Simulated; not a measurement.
# Transmission over the surface Brillouin zone: Al(111) with the stacking steps - - -

Electrons pass Al(111) with the stacking steps - - - along the stacking direction (PBE). Each point is one wave vector in the plane, which is kept on the way through; one spin is counted, at the Fermi level. The mesh has 18 × 18 points. The atoms stand where they were built, without relaxation.

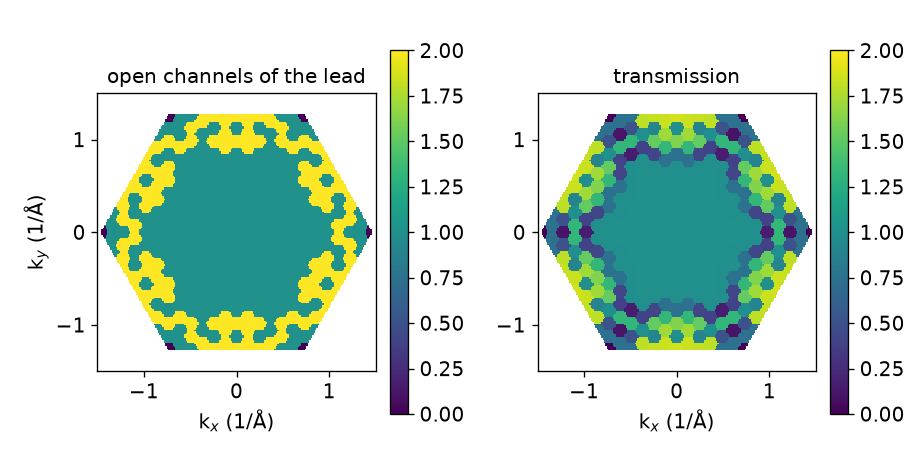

Averaged over the zone the lead offers 1.30 channels a cell and 1.0 pass, 79 %.

Values given without a source come from calculations.

Measured cost: 27 s on 4 threads of Arm Neoverse V1, shared host (SCF and transmission, PBE, Al, 15 atoms, k-mesh 10×10×1, cutoff 420 eV).
